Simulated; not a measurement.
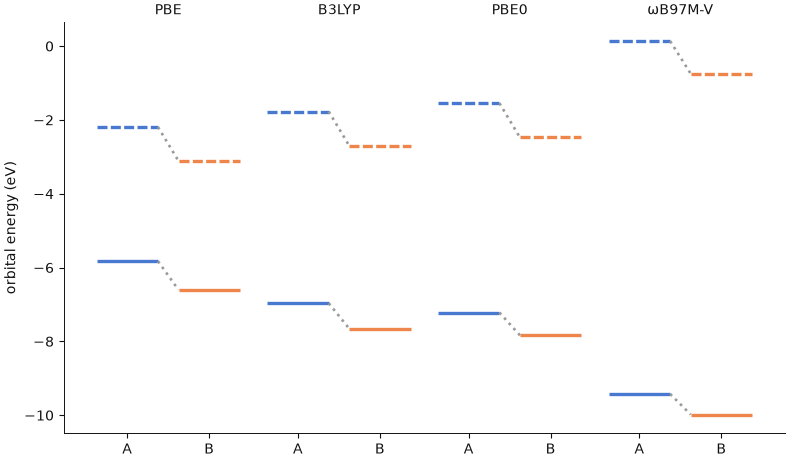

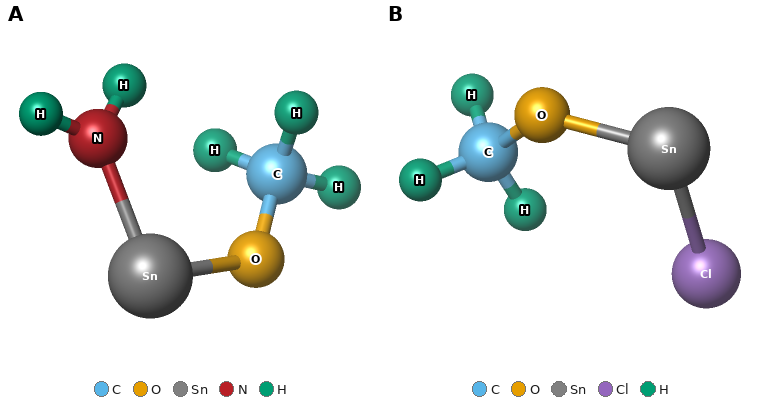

One change: A, CH₅NOSn (SMILES C[O][Sn][NH2]), becomes B, CH₃ClOSn (SMILES C[O][Sn][Cl]). NH₂ on Sn is replaced by Cl. HOMO (solid) and LUMO (dashed) computed in def2-TZVPP at PBE0-D4/def2-TZVP geometries, both minima by their frequencies, gas phase. Empty levels above zero depend strongly on the basis.

### What does the change do to HOMO and LUMO?

PBE: the HOMO falls by 0.78 eV, the LUMO falls by 0.92 eV, and the separation goes from 3.63 to 3.49 eV. B3LYP: the HOMO falls by 0.69 eV, the LUMO falls by 0.93 eV, and the separation goes from 5.19 to 4.96 eV. PBE0: the HOMO falls by 0.62 eV, the LUMO falls by 0.93 eV, and the separation goes from 5.67 to 5.36 eV. ωB97M-V: the HOMO falls by 0.56 eV, the LUMO falls by 0.88 eV, and the separation goes from 9.56 to 9.24 eV.

### Do the functionals agree on the effect?

They agree on the direction for both levels; the HOMO shift lies between −0.78 and −0.56 eV and the LUMO shift between −0.93 and −0.88 eV, while the separations themselves differ by up to 5.9 eV between functionals.

Note: core potentials past krypton; spin-orbit coupling is left out, and with Sn it can shift these values; one conformer of each flexible molecule.
